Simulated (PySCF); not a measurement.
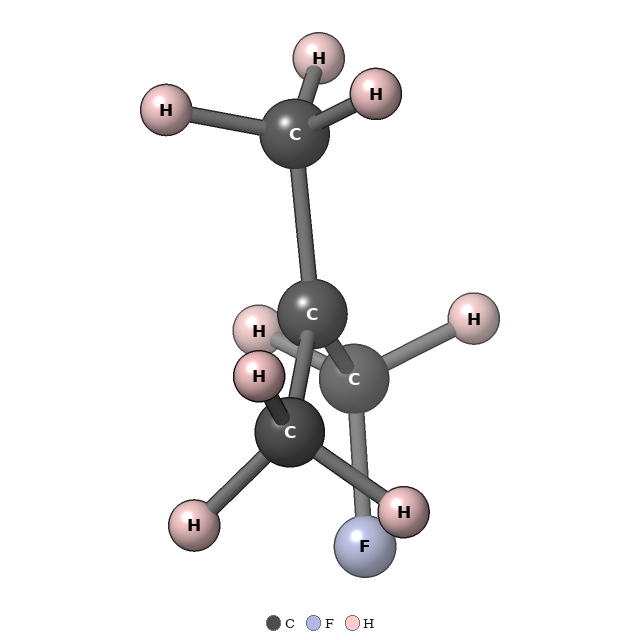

Orthographic view. Depth is shown by fading: the farther an atom, the more it takes the colour of the background. State: charge +1, singlet. The computed structure is the end point of a PBE0-D3(BJ)/def2-SVP optimisation. No frequency run is at hand to confirm it as a minimum.

Give the standard InChI.

Answer. InChI=1S/C4H8F/c1-4(2)3-5/h3H2,1-2H3/q+1

Time and hardware: the PBE0-D3(BJ)/def2-SVP geometry optimisation behind this (13 atoms in its input) took 15 s (wall time) on one thread (processor not recorded).
